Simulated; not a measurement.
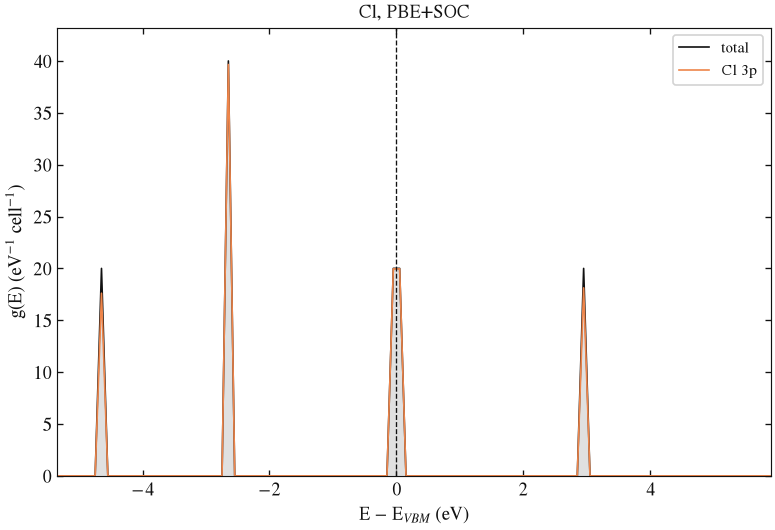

Density of states. Energies are counted from the top of the valence band. The partial curves are projected on Löwdin-orthogonalised atomic shells.

System: Cl (molecule), 2 atoms in the cell, molecule type.

```
Cl
1.0
    12.00000    0.00000    0.00000
     0.00000   12.20000    0.00000
     0.00000    0.00000   12.40000
Cl
2
Direct
  0.50000 0.50000 0.41919
  0.50000 0.50000 0.58081
```

DFT PBE, spin-orbit coupling, plane waves, PAW, one k point, Γ, Gaussian smearing of 0.01 eV.

Metal or insulator, going by the density of states?

Answer. There is a gap; over the k points computed it is 2.90 eV.

Where is the tallest peak in the window, and which states make it?

Answer. The tallest peak in the window is at −2.6 eV; by projected weight it is Cl 3p almost alone.

What is the character of the states on either side of the gap?

Answer. By projected weight, the top eV of the valence band is Cl 3p almost alone; the bottom eV of the conduction band is Cl 3p almost alone.

Cost: a run of the calculation behind this (2 atoms in its input, 2 SCF iterations) took 5.6 s of wall time on 4 threads (processor not recorded). The program was a development build.
